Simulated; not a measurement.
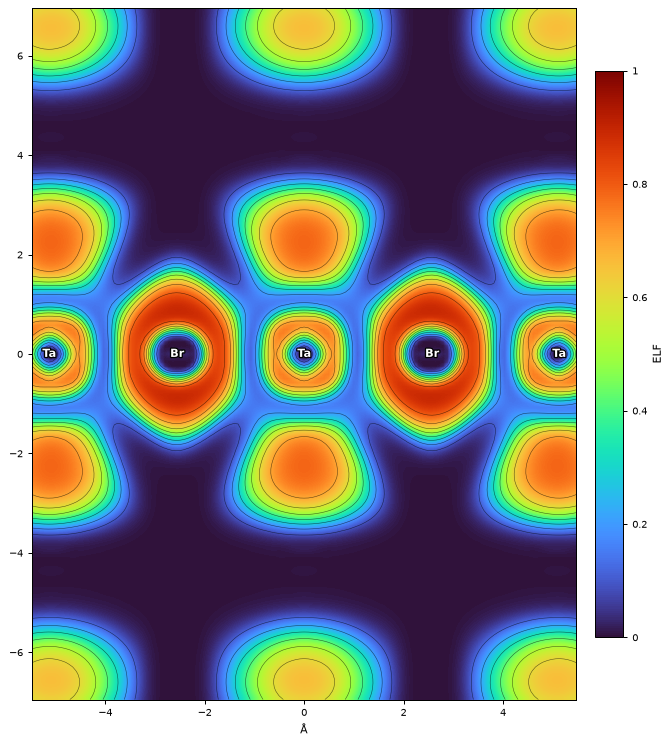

The picture shows: TaBr4. ELF on the (110) plane of the conventional cell.

Space group P6₃/mcm; a generated structure, not necessarily the stable one.

These are results of an electronic-structure code, DFT PBE, scalar-relativistic, plane waves, PAW, not measurements.

```xyz
10
Lattice="7.6216 0.0000 0.0000 -3.8108 6.6005 0.0000 0.0000 0.0000 10.2564" Properties=species:S:1:pos:R:3 pbc="T T T"
Ta    0.0000    0.0000    7.6923
Ta    0.0000    0.0000    2.5641
Br    5.1752    0.0000    7.6923
Br   -2.5876    4.4818    7.6923
Br    1.2232    2.1187    7.6923
Br    2.4465    0.0000    2.5641
Br   -1.2232    2.1187    2.5641
Br    2.5876    4.4818    2.5641
Br    0.0000    0.0000    5.1282
Br    0.0000    0.0000    0.0000
```

> Interpret the plot.

- Atoms in the plane: Ta and Br.
- Ta–Br (2.56 Å): the ELF is about 0.35 at the midpoint.
- The features right at Ta lie inside the PAW spheres, where the map follows smoothed inner orbitals and isn't to be read closely.

Time and hardware: the PBE cell relaxation behind this (10 atoms in its input) needed 3.6 min on one thread of Intel Xeon at 2.5 GHz (Skylake/Cascade Lake), with a peak memory of 0.86 GiB. The host was shared, so the time is rough. The program was a development build.
